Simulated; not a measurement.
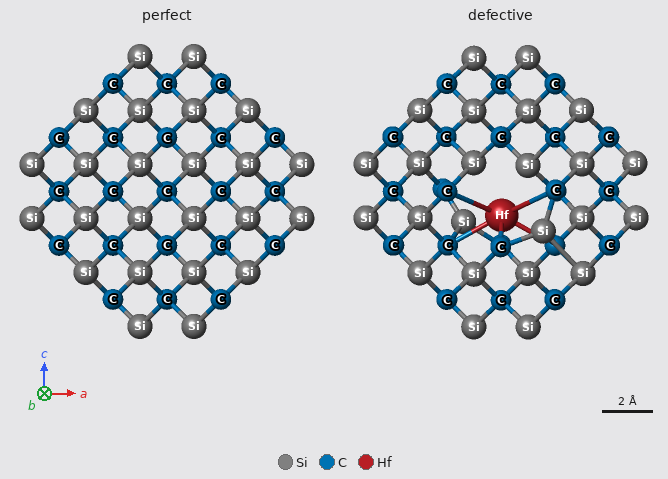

Left: perfect SiC. Right: the same region with one point defect, after relaxing the atoms in a supercell of 64 sites. The picture is a ball-and-stick view of the atoms within 6.0 Å of one point, in a slice 5.0 Å thick across the line of sight, seen along the b axis.

These are results of an electronic-structure code, DFT, PBEsol, PAW, plane waves, not measurements. (plane-wave cutoff 420 eV; k-point mesh 1 × 1 × 1; mesh shifted by (0.25, 0.25, 0.25); collinear spin) Fermi-Dirac smearing of 0.01 eV. A uniform background neutralises the charged cell. The axes drawn are those of the host's conventional cell.

What kind of defect was made?

A carbon atom is replaced by hafnium.

The charge state of the cell is +1.

How does the lattice respond?

In the host the C atom has 4 Si at 1.89 Å; the Hf atom ends with 5 Si at 2.33 to 2.77 Å, 4 C at 2.37 to 2.64 Å. Of the host's atoms, a silicon atom moves furthest from its site, by 1.02 Å. The Hf atom itself moves 0.99 Å from where it was put. The cell's net moment is 1.00 μB.

Limits of the set-up: the cell is charged, on a uniform background, and energies carry no finite-size correction.

The PBEsol relaxation behind this (64 atoms in its input) took 26 s of wall time on one NVIDIA GB300 GPU, with 8 threads of Arm Neoverse V2. The machine was shared, and the program was a development build.
